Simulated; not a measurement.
# Bi on the B site in BAs: how the atoms around it move

Bi on the B site in BAs, a crystal with space group F4̄3m: neutral, in a supercell of 54 atoms whose total spin moment was set to 2 μB. The atoms were relaxed with r²SCAN.

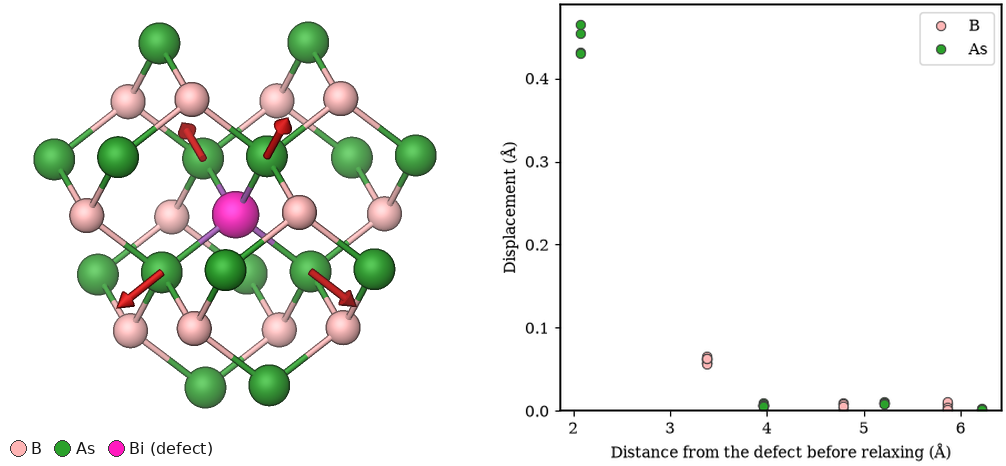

Left: the surroundings of the defect before relaxing, with arrows 3 times as long as the displacements. Right: how far each other atom moves.

The nearest neighbours of the Bi atom are four As. Their distance from it grows from 2.07 to 2.52 Å on average. The largest displacement of another atom is 0.47 Å; beyond 5.1 Å, half the shortest distance between a defect and its periodic image, no atom moves by more than 0.02 Å.

The run (relaxation of atoms, r2SCAN, spin-polarised, BiB26As27, 54 atoms, k-mesh 2×2×2, cutoff 500 eV) took 18 min on 4 threads of Arm Neoverse V2, shared host.
